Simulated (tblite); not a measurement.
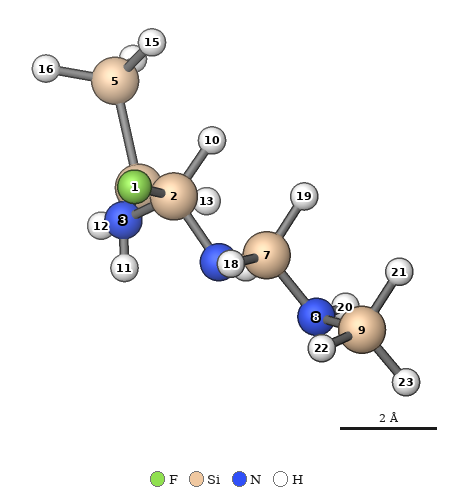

*The starting structure (ball-and-stick view, seen at a tilt; atoms are numbered from 1 in the order of the input).*

Bond lengths as drawn: F–Si 1.58 Å, H–N 1.00 to 1.01 Å, H–Si 1.47 to 1.49 Å, N–Si 1.67 to 1.69 Å and Si–Si 2.32 Å.

Geometry relaxation of Si₅N₃H₁₄F (part 1 of 2)

Si₅N₃H₁₄F, computed with GFN2-xTB geometry optimisation, gas phase (tblite 0.8.0).

The run did not end well.

Input:
```
{"job": {"xc": "GFN2-xTB", "basis": "xTB", "kind": "relax"}, "charge": 0, "multiplicity": 1}
F     -0.525300     2.368600    -0.705600
Si    -0.724900     0.853800    -0.286700
N     -1.822200     0.801200     0.977700
Si    -2.890900    -0.500100     0.881900
Si    -4.538400    -0.411100    -0.745500
N      0.636700     0.297400     0.520300
Si     1.974800     0.501100    -0.482400
N      3.107300    -0.410300     0.375900
Si     4.650000    -0.142400    -0.263200
H     -1.075800    -0.014600    -1.418500
H     -1.298300     0.802800     1.833800
H     -3.541000    -0.584000     2.222700
H     -2.080300    -1.741500     0.764200
H     -5.371000    -1.639800    -0.725000
H     -3.896500    -0.306900    -2.090400
H     -5.416700     0.779300    -0.553600
H      0.541300    -0.678800     0.744300
H      2.363900     1.911500    -0.564300
H      1.741600    -0.179800    -1.762100
H      2.893100    -1.398600     0.296400
H      4.652100    -0.552400    -1.680400
H      5.037600     1.280800    -0.102900
H      5.578200    -1.009200     0.493500
```

The first line tells a small driver script what to run in tblite; the rest is the geometry in Å.

Hardware: 1 CPU thread, shared host.

Launched with:
```bash
OMP_NUM_THREADS=1 python <driver script> task.json out
```

What the program printed:
```
step      E/eV     max force
  0    -801.23574    2.427
  1    -801.42850    0.962
  2    -801.53418    0.715
  3    -801.62955    0.719
  4    -801.74872    0.765
  5    -801.84676    0.630
  6    -801.94743    0.593
  7    -802.03330    0.727
  8    -802.09738    0.509
  9    -802.14410    0.529
 10    -802.19272    0.560
 11    -802.24319    0.463
 12    -802.28055    0.465
 13    -802.30746    0.307
 14    -802.32709    0.353
 15    -802.34685    0.318
 16    -802.36636    0.405
 17    -802.38084    0.317
 18    -802.39348    0.278
 19    -802.40508    0.308
 20    -802.41725    0.230
 21    -802.42914    0.232
 22    -802.43799    0.182
 23    -802.44439    0.183
 24    -802.45056    0.189
 25    -802.45649    0.207
 26    -802.46133    0.175
 27    -802.46530    0.145
 28    -802.46903    0.170
 29    -802.47387    0.140
 30    -802.47866    0.160
 31    -802.48459    0.163
 32    -802.48972    0.133
 33    -802.49294    0.105
 34    -802.49476    0.093
 35    -802.49657    0.093
 36    -802.49908    0.129
 37    -802.50188    0.126
 38    -802.50420    0.172
 39    -802.50574    0.094
 40    -802.50673    0.070
 41    -802.50752    0.063
 42    -802.50848    0.065
 43    -802.50957    0.069
 44    -802.51075    0.068
 45    -802.51165    0.049
 46    -802.51211    0.037
 47    -802.51211    0.037
 48    -802.51224    0.027
 49    -802.51258    0.035
 50    -802.51273    0.040
 51    -802.51302    0.033
 52    -802.51316    0.023
 53    -802.51328    0.029
 54    -802.51339    0.040
 55    -802.51356    0.045
 56    -802.51378    0.040
 57    -802.51401    0.035
 58    -802.51419    0.036
 59    -802.51434    0.036
 60    -802.51450    0.031
 61    -802.51469    0.033
 62    -802.51489    0.032
 63    -802.51509    0.043
 64    -802.51530    0.046
 65    -802.51553    0.039
 66    -802.51577    0.031
 67    -802.51599    0.031
 68    -802.51618    0.032
 69    -802.51639    0.041
 70    -802.51665    0.050
 71    -802.51693    0.039
 72    -802.51716    0.031
 73    -802.51736    0.033
 74    -802.51760    0.051
 75    -802.51791    0.059
 76    -802.51827    0.051
 77    -802.51861    0.042
 78    -802.51888    0.038
 79    -802.51913    0.045
 80    -802.51935    0.045
 81    -802.51953    0.033
 82    -802.51968    0.029
 83    -802.51983    0.037
 84    -802.51998    0.035
 85    -802.52013    0.029
 86    -802.52027    0.030
 87    -802.52037    0.028
 88    -802.52047    0.022
 89    -802.52056    0.023
 90    -802.52069    0.028
 91    -802.52087    0.038
 92    -802.52109    0.042
 93    -802.52131    0.034
 94    -802.52149    0.032
 95    -802.52164    0.029
 96    -802.52187    0.042
 97    -802.52222    0.052
 98    -802.52271    0.063
 99    -802.52321    0.053
100    -802.52358    0.033
101    -802.52380    0.029
102    -802.52396    0.025
103    -802.52416    0.030
104    -802.52444    0.044
105    -802.52481    0.049
106    -802.52516    0.057
107    -802.52546    0.041
108    -802.52571    0.038
109    -802.52598    0.035
110    -802.52628    0.047
111    -802.52658    0.041
112    -802.52683    0.034
113    -802.52705    0.030
114    -802.52733    0.034
115    -802.52764    0.037
116    -802.52796    0.033
117    -802.52830    0.049
118    -802.52864    0.046
119    -802.52895    0.039
120    -802.52920    0.032
121    -802.52935    0.056
122    -802.52958    0.043
123    -802.52982    0.043
124    -802.53041    0.050
125    -802.53052    0.028
126    -802.53065    0.029
127    -802.53079    0.034
128    -802.53108    0.030
129    -802.53126    0.022
130    -802.53149    0.034
131    -802.53171    0.039
132    -802.53196    0.050
133    -802.53220    0.039
134    -802.53244    0.049
135    -802.53273    0.032
136    -802.53306    0.041
137    -802.53353    0.045
138    -802.53399    0.037
139    -802.53439    0.080
140    -802.53466    0.033
141    -802.53500    0.032
142    -802.53557    0.046
143    -802.53611    0.065
144    -802.53667    0.065
145    -802.53711    0.086
146    -802.53754    0.061
147    -802.53818    0.052
148    -802.53867    0.063
149    -802.53932    0.076
150    -802.53981    0.059
151    -802.54018    0.070
152    -802.54069    0.054
153    -802.54133    0.060
154    -802.54213    0.087
155    -802.54263    0.053
156    -802.54299    0.061
157    -802.54329    0.041
158    -802.54359    0.036
159    -802.54397    0.048
160    -802.54440    0.061
161    -802.54471    0.055
162    -802.54492    0.043
163    -802.54513    0.036
164    -802.54540    0.050
165    -802.54570    0.044
166    -802.54591    0.039
167    -802.54604    0.036
168    -802.54615    0.022
169    -802.54631    0.034
170    -802.54649    0.031
171    -802.54664    0.025
172    -802.54673    0.020
173    -802.54679    0.021
174    -802.54684    0.018
175    -802.54690    0.017
176    -802.54699    0.024
177    -802.54710    0.027
178    -802.54723    0.027
179    -802.54735    0.018
180    -802.54744    0.021
181    -802.54751    0.020
182    -802.54758    0.023
183    -802.54766    0.024
184    -802.54776    0.025
185    -802.54787    0.026
186    -802.54797    0.021
187    -802.54808    0.027
188    -802.54816    0.021
189    -802.54825    0.021
190    -802.54834    0.024
191    -802.54844    0.023
192    -802.54852    0.020
193    -802.54859    0.017
194    -802.54865    0.019
195    -802.54871    0.027
196    -802.54880    0.031
197    -802.54890    0.029
198    -802.54901    0.022
199    -802.54913    0.027
200    -802.54923    0.023
201    -802.54932    0.022
202    -802.54940    0.020
203    -802.54947    0.028
204    -802.54955    0.031
205    -802.54965    0.025
206    -802.54974    0.028
207    -802.54983    0.023
208    -802.54993    0.027
209    -802.55005    0.030
210    -802.55020    0.032
211    -802.55035    0.025
212    -802.55047    0.031
213    -802.55057    0.032
214    -802.55068    0.031
215    -802.55082    0.033
216    -802.55099    0.031
217    -802.55114    0.039
218    -802.55125    0.037
219    -802.55137    0.029
220    -802.55151    0.031
221    -802.55168    0.037
222    -802.55184    0.039
223    -802.55197    0.030
224    -802.55209    0.023
225    -802.55225    0.024
226    -802.55240    0.029
227    -802.55254    0.027
228    -802.55264    0.026
229    -802.55271    0.020
230    -802.55278    0.021
231    -802.55285    0.018
232    -802.55291    0.018
233    -802.55295    0.017
234    -802.55298    0.009
235    -802.55300    0.008
236    -802.55301    0.008
237    -802.55303    0.007
238    -802.55305    0.008
239    -802.55306    0.009
240    -802.55308    0.011
241    -802.55309    0.013
242    -802.55311    0.011
243    -802.55313    0.011
244    -802.55315    0.011
245    -802.55318    0.011
246    -802.55320    0.013
247    -802.55323    0.012
248    -802.55325    0.012
249    -802.55328    0.010
250    -802.55330    0.010
251    -802.55333    0.012
252    -802.55337    0.017
253    -802.55344    0.021
254    -802.55351    0.020
255    -802.55358    0.019
256    -802.55365    0.022
257    -802.55373    0.023
258    -802.55382    0.026
259    -802.55392    0.019
260    -802.55402    0.023
261    -802.55411    0.024
262    -802.55421    0.032
263    -802.55430    0.031
264    -802.55439    0.021
265    -802.55447    0.020
266    -802.55455    0.025
267    -802.55464    0.034
268    -802.55472    0.031
269    -802.55477    0.021
270    -802.55483    0.020
271    -802.55489    0.024
272    -802.55496    0.027
273    -802.55503    0.024
274    -802.55508    0.018
275    -802.55513    0.021
276    -802.55521    0.024
277    -802.55534    0.034
278    -802.55549    0.031
279    -802.55568    0.025
280    -802.55582    0.029
281    -802.55604    0.031
282    -802.55638    0.041
283    -802.55682    0.045
284    -802.55705    0.059
285    -802.55740    0.037
286    -802.55758    0.032
287    -802.55784    0.032
288    -802.55809    0.046
289    -802.55860    0.061
290    -802.55915    0.052
291    -802.55966    0.041
292    -802.56000    0.030
293    -802.56014    0.034
294    -802.56024    0.051
295    -802.56045    0.031
296    -802.56060    0.021
297    -802.56088    0.024
298    -802.56107    0.026
299    -802.56125    0.027
300    -802.56138    0.026
301    -802.56162    0.029
302    -802.56179    0.030
303    -802.56196    0.027
304    -802.56211    0.030
305    -802.56225    0.034
306    -802.56243    0.033
307    -802.56266    0.034
308    -802.56289    0.029
309    -802.56311    0.033
310    -802.56332    0.037
311    -802.56351    0.044
312    -802.56377    0.039
313    -802.56405    0.039
314    -802.56447    0.043
315    -802.56468    0.040
316    -802.56500    0.051
317    -802.56547    0.053
318    -802.56607    0.057
319    -802.56672    0.067
320    -802.56724    0.081
321    -802.56545    0.178
322    -802.56797    0.062
323    -802.56838    0.047
324    -802.56948    0.095
325    -802.57029    0.088
326    -802.57195    0.070
327    -802.57248    0.140
328    -802.57340    0.143
329    -802.57498    0.078
330    -802.57595    0.080
331    -802.57680    0.060
332    -802.57812    0.080
333    -802.57904    0.114
334    -802.58029    0.102
335    -802.58206    0.106
336    -802.58386    0.087
337    -802.58551    0.074
338    -802.58668    0.094
339    -802.58816    0.101
340    -802.58881    0.118
341    -802.59056    0.068
342    -802.59154    0.057
343    -802.59323    0.080
344    -802.59468    0.090
345    -802.59608    0.066
346    -802.59721    0.083
347    -802.59795    0.050
348    -802.59852    0.053
349    -802.59901    0.049
350    -802.59943    0.044
351    -802.59983    0.038
352    -802.60023    0.051
353    -802.60071    0.058
354    -802.60132    0.079
355    -802.60210    0.088
356    -802.60277    0.061
357    -802.60326    0.044
358    -802.60364    0.049
359    -802.60411    0.053
360    -802.60442    0.045
361    -802.60471    0.042
362    -802.60490    0.035
363    -802.60507    0.027
364    -802.60528    0.031
365    -802.60554    0.043
366    -802.60578    0.041
367    -802.60604    0.037
368    -802.60627    0.030
369    -802.60647    0.031
370    -802.60666    0.033
371    -802.60682    0.029
372    -802.60695    0.037
373    -802.60710    0.030
374    -802.60729    0.035
375    -802.60740    0.029
376    -802.60747    0.016
377    -802.60752    0.022
378    -802.60758    0.030
379    -802.60767    0.031
380    -802.60778    0.023
381    -802.60788    0.016
382    -802.60794    0.017
383    -802.60801    0.022
384    -802.60808    0.024
385    -802.60815    0.021
386    -802.60820    0.013
387    -802.60823    0.013
388    -802.60826    0.016
389    -802.60831    0.014
390    -802.60837    0.020
391    -802.60844    0.025
392    -802.60855    0.027
393    -802.60868    0.032
394    -802.60883    0.025
395    -802.60896    0.027
396    -802.60906    0.024
397    -802.60918    0.028
398    -802.60936    0.033
399    -802.60961    0.040
400    -802.60984    0.035
401    -802.61002    0.029
402    -802.61014    0.031
403    -802.61028    0.027
404    -802.61050    0.041
405    -802.61076    0.042
406    -802.61105    0.037
407    -802.61130    0.039
408    -802.61156    0.040
409    -802.61184    0.040
410    -802.61222    0.043
411    -802.61271    0.045
412    -802.61312    0.039
413    -802.61235    0.098
414    -802.61360    0.034
415    -802.61371    0.021
416    -802.61390    0.023
417    -802.61399    0.028
418    -802.61413    0.029
419    -802.61434    0.025
420    -802.61443    0.025
421    -802.61456    0.027
422    -802.61468    0.030
423    -802.61483    0.030
424    -802.61497    0.026
425    -802.61511    0.023
426    -802.61522    0.023
427    -802.61534    0.049
428    -802.61552    0.037
429    -802.61594    0.033
430    -802.61620    0.034
431    -802.61653    0.034
432    -802.61679    0.035
433    -802.61703    0.043
434    -802.61722    0.038
435    -802.61743    0.030
436    -802.61769    0.036
437    -802.61791    0.041
438    -802.61836    0.055
439    -802.61883    0.052
440    -802.61929    0.055
441    -802.61950    0.064
442    -802.61995    0.055
443    -802.62023    0.044
444    -802.62071    0.043
445    -802.62101    0.041
446    -802.62135    0.034
447    -802.62166    0.037
448    -802.62198    0.043
449    -802.62234    0.050
450    -802.62272    0.035
451    -802.62301    0.036
452    -802.62324    0.037
453    -802.62349    0.035
454    -802.62382    0.038
455    -802.62412    0.042
456    -802.62446    0.039
457    -802.62470    0.035
458    -802.62490    0.026
459    -802.62507    0.027
460    -802.62525    0.038
461    -802.62546    0.044
462    -802.62565    0.035
463    -802.62578    0.027
464    -802.62589    0.026
465    -802.62602    0.026
466    -802.62619    0.032
467    -802.62640    0.041
468    -802.62660    0.032
469    -802.62678    0.044
470    -802.62697    0.032
471    -802.62719    0.031
472    -802.62736    0.029
473    -802.62749    0.033
474    -802.62762    0.031
475    -802.62776    0.031
476    -802.62791    0.028
477    -802.62803    0.021
478    -802.62813    0.023
479    -802.62822    0.022
480    -802.62831    0.023
481    -802.62841    0.019
482    -802.62849    0.021
483    -802.62857    0.021
484    -802.62865    0.021
485    -802.62874    0.018
486    -802.62884    0.020
487    -802.62893    0.022
488    -802.62901    0.024
489    -802.62907    0.022
490    -802.62912    0.018
491    -802.62917    0.016
492    -802.62922    0.016
493    -802.62930    0.022
494    -802.62937    0.021
495    -802.62943    0.020
496    -802.62947    0.021
497    -802.62953    0.019
498    -802.62961    0.025
499    -802.62973    0.032
500    -802.62985    0.027
501    -802.62992    0.015
502    -802.62997    0.019
503    -802.63002    0.020
504    -802.63009    0.015
505    -802.63015    0.012
506    -802.63019    0.014
507    -802.63023    0.014
508    -802.63028    0.015
509    -802.63033    0.018
510    -802.63038    0.018
511    -802.63042    0.015
512    -802.63045    0.013
513    -802.63048    0.011
514    -802.63051    0.010
515    -802.63053    0.014
516    -802.63057    0.014
517    -802.63059    0.013
518    -802.63062    0.011
519    -802.63063    0.009
520    -802.63066    0.012
521    -802.63068    0.015
522    -802.63070    0.011
523    -802.63072    0.008
524    -802.63073    0.008
525    -802.63074    0.010
526    -802.63075    0.009
527    -802.63077    0.008
528    -802.63078    0.011
529    -802.63080    0.012
530    -802.63082    0.013
531    -802.63083    0.010
532    -802.63085    0.010
533    -802.63086    0.010
534    -802.63088    0.013
535    -802.63091    0.016
536    -802.63094    0.013
537    -802.63097    0.012
538    -802.63099    0.010
539    -802.63101    0.011
540    -802.63102    0.010
541    -802.63104    0.013
542    -802.63106    0.014
543    -802.63108    0.013
544    -802.63110    0.010
545    -802.63112    0.008
546    -802.63113    0.008
547    -802.63114    0.009
```

Trajectory as extended XYZ (Å, eV, eV/Å), 12 frames, from step=0 to step=547:
```
23
Properties=species:S:1:pos:R:3:forces:R:3 step=0 energy=-801.23574
F    -0.5253    2.3686   -0.7056    0.0830   0.3690  -0.3340
Si   -0.7249    0.8538   -0.2867   -0.4170  -0.0070  -1.3170
N    -1.8222    0.8012    0.9777   -0.7340   0.8200   0.7260
Si   -2.8909   -0.5001    0.8819   -1.7650  -1.5930   0.4860
Si   -4.5384   -0.4111   -0.7455    0.3450   0.3360  -0.0360
N     0.6367    0.2974    0.5203    0.3140  -0.4900   0.3980
Si    1.9748    0.5011   -0.4824    0.3580   0.8540  -0.9100
N     3.1073   -0.4103    0.3759    0.3240  -1.0000   0.4210
Si    4.6500   -0.1424   -0.2632    2.0690   0.2060  -0.2810
H    -1.0758   -0.0146   -1.4185    0.0150   0.5600  -0.0040
H    -1.2983    0.8028    1.8338   -0.1170   0.2690   0.4710
H    -3.5410   -0.5840    2.2227    0.2750   0.0610  -0.2100
H    -2.0803   -1.7415    0.7642   -0.1540  -0.0740   0.0360
H    -5.3710   -1.6398   -0.7250    0.1460   0.3370  -0.0480
H    -3.8965   -0.3069   -2.0904   -0.3640  -0.0420   0.2660
H    -5.4167    0.7793   -0.5536    0.1500  -0.4330  -0.1750
H     0.5413   -0.6788    0.7443   -0.0520  -0.0270   0.5160
H     2.3639    1.9115   -0.5643   -0.2190  -0.3190  -0.0400
H     1.7416   -0.1798   -1.7621    0.0330   0.2830  -0.3450
H     2.8931   -1.3986    0.2964   -0.0220   0.0950   0.4850
H     4.6521   -0.5524   -1.6804    0.1620   0.1650   0.1060
H     5.0376    1.2808   -0.1029   -0.2280  -0.5070  -0.0860
H     5.5782   -1.0092    0.4935   -0.2020   0.1400  -0.1270
23
Properties=species:S:1:pos:R:3:forces:R:3 step=49 energy=-802.51258
F    -0.6524    2.4165   -0.2960   -0.0080   0.0170  -0.0010
Si   -0.8280    0.8120   -0.2414    0.0010   0.0030  -0.0100
N    -1.9874    0.5092    0.9861   -0.0020  -0.0080  -0.0040
Si   -3.2013   -0.7328    1.0472   -0.0170  -0.0090   0.0290
Si   -4.6901   -0.4850   -0.6986    0.0090   0.0160  -0.0010
N     0.6886    0.1078    0.1271    0.0060   0.0010  -0.0020
Si    2.1406    0.5190   -0.7167   -0.0050   0.0220  -0.0110
N     3.3949   -0.3710    0.0671   -0.0050  -0.0020   0.0000
Si    5.0765   -0.2674   -0.3156    0.0110  -0.0010  -0.0080
H    -1.2896    0.4363   -1.5627    0.0050   0.0010   0.0120
H    -2.0371    1.2216    1.6943   -0.0030  -0.0070   0.0020
H    -3.7905   -0.5679    2.3879    0.0150   0.0110  -0.0230
H    -2.4899   -2.0237    1.0649    0.0000   0.0170  -0.0200
H    -5.6139   -1.6203   -0.8085   -0.0080  -0.0280   0.0160
H    -4.0434   -0.3699   -2.0109   -0.0020  -0.0080  -0.0120
H    -5.5502    0.6998   -0.5769   -0.0060   0.0000   0.0060
H     0.7738   -0.3763    1.0036   -0.0010   0.0020   0.0050
H     2.4766    1.9386   -0.6187    0.0150  -0.0190   0.0080
H     1.9421    0.1269   -2.1183   -0.0050   0.0110   0.0060
H     3.1054   -1.2157    0.5305   -0.0070  -0.0120   0.0080
H     5.3219   -0.6306   -1.7155    0.0200  -0.0020   0.0030
H     5.5060    1.1100   -0.0844   -0.0080  -0.0100  -0.0020
H     5.7425   -1.2101    0.5854   -0.0060   0.0040   0.0000
```

Cost: the GFN2-xTB geometry optimisation behind this (23 atoms in its input) lasted 7.2 s of wall time on one thread of Arm Neoverse V1. The machine was shared, so the time is rough.
